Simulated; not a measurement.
C5H7GeNO

```csv
atom,x (Å),y (Å),z (Å)
C,0.5629,1.1284,0.7509
C,0.0307,-0.1061,0.3526
C,-0.4734,-0.9634,1.3342
C,-0.4298,-0.5629,2.6710
C,0.5570,1.4324,2.1292
Ge,1.1899,1.8707,-1.8825
N,0.0766,0.6138,3.0588
O,1.0813,2.0497,-0.0869
H,1.8457,3.1834,-2.2991
H,2.0573,0.6449,-2.2012
H,-0.2291,1.7095,-2.4456
H,0.0077,-0.3978,-0.7029
H,-0.8958,-1.9341,1.0585
H,-0.8185,-1.2163,3.4617
H,0.9716,2.3966,2.4509
```

Geometry: r2SCAN-D4/def2-SVP.

All numbers below come from an electronic-structure code, isolated molecule in a Gaussian basis; Kohn-Sham density functional theory, functional PBE0.

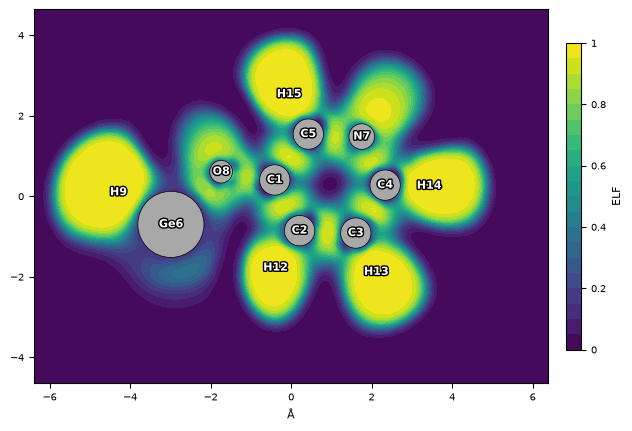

Figure 1. ELF on the plane of atoms O8, Ge6 and H9. Grey discs cover the atomic cores.

**What does the map show?**

The section cuts through C, Ge, N, O and H sites.
C–N (1.33 Å): the ELF peaks at about 0.90 between the atoms: localised, covalent bonding.
C–O (1.35 Å): the ELF peaks at about 0.90 between the atoms, as expected for a shared but strongly polarised pair.
C–C (1.40 Å): the ELF peaks at about 0.95 between the atoms; a covalent bond.
Ge–O (1.81 Å): the ELF peaks at about 0.85 in the valence shell of O, 0.7 Å from its nucleus, and is about 0.30 at the midpoint.
C–H (1.09 Å): the ELF climbs to about 1 towards the hydrogen, as it does in any bond to H (a covalent bond by its length).
The ELF also peaks beside O8 and N7, away from the bonds: lone-pair regions.

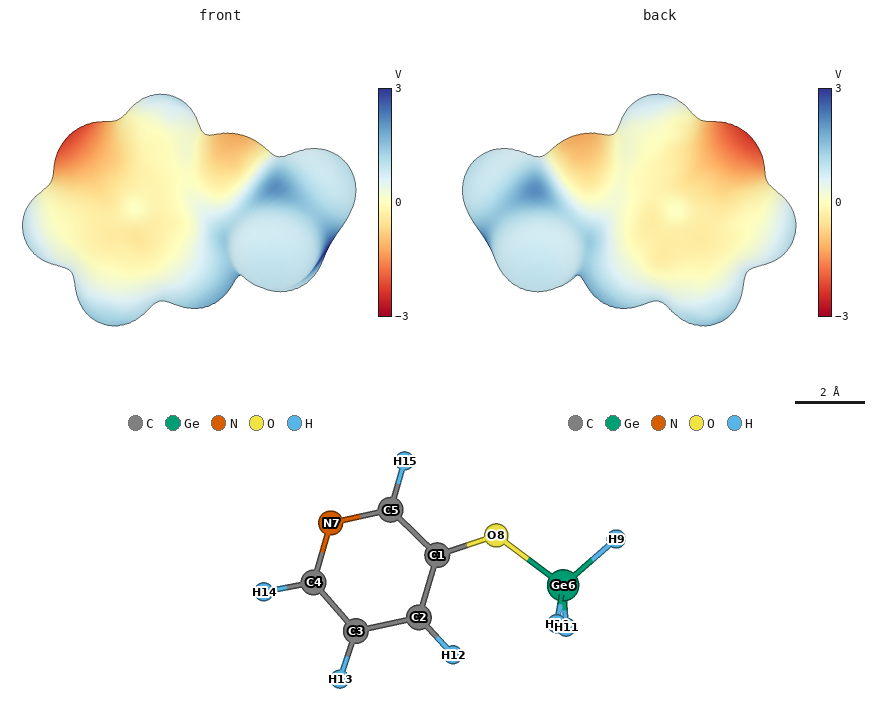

Figure 2. The electrostatic potential painted on the density surface at 0.004 e/bohr³, seen from the front and from behind; the colour scale runs from red (negative) to blue (positive). The bare structure is drawn below in the same view.

**Which sites attract a positive test charge, and which a negative one?**

A positive charge is drawn to the negative regions and a negative charge to the positive ones. The most negative region (about −2.3 V, or −53 kcal/mol for a unit charge) lies over N7, the most positive (about +2.8 V, or +65 kcal/mol for a unit charge) over Ge6. N7 is a likely acceptor of a hydrogen bond.

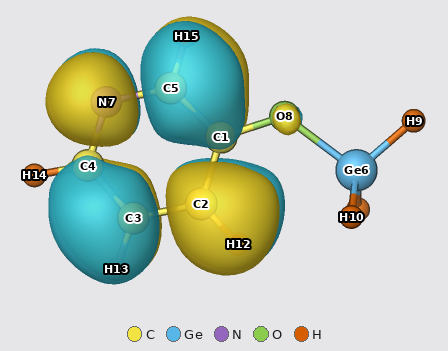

Figure 3. One frontier orbital at ±0.06 Å⁻³ᐟ² (yellow and cyan are the two phases), seen across its widest extent.

**Which orbital is it: HOMO or LUMO?**

The LUMO, at −0.79 eV. Its weight (Hirshfeld) is mainly on C2 (about 20 %), N7 (about 20 %), C5 (about 20 %), C3 (about 15 %), C1 (about 10 %) and C4 (about 5 %).

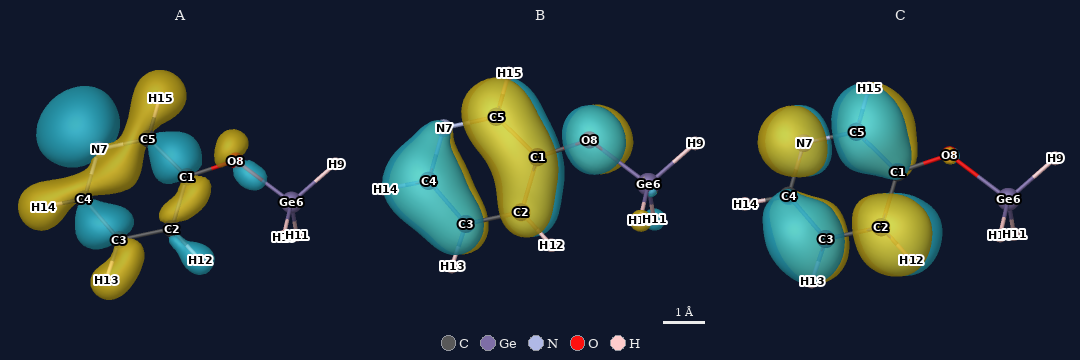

Figure 4. Three frontier orbitals at ±0.08 Å⁻³ᐟ² (yellow and cyan are the two phases), in no order.

**Which picture is the HOMO−1, the HOMO and the LUMO?**

A is the HOMO−1 (−7.27 eV). By Hirshfeld shares it lies mainly on N7 (about 60 %), C5 (about 10 %) and C4 (about 10 %). B is the HOMO (−6.76 eV). Its weight (Hirshfeld) is mainly on C4 (about 20 %), O8 (about 20 %), C1 (about 15 %), C5 (about 15 %), C3 (about 10 %) and C2 (about 10 %). C is the LUMO (−0.79 eV). By Hirshfeld shares it lies mainly on C2 (about 20 %), N7 (about 20 %), C5 (about 20 %), C3 (about 15 %), C1 (about 10 %) and C4 (about 5 %).

**What is the HOMO–LUMO gap?**

5.97 eV between the orbital energies.

Cost: the run behind this (15 atoms in its input) needed 9.9 s (wall time) on 4 threads of Arm Neoverse V1. The command was `dft run input.yaml --threads 4 --pin off --max-ram 7830MiB --events-out events.jsonl --progress --plain --runs-dir runs`. The host was shared with other jobs. The program was a development build.
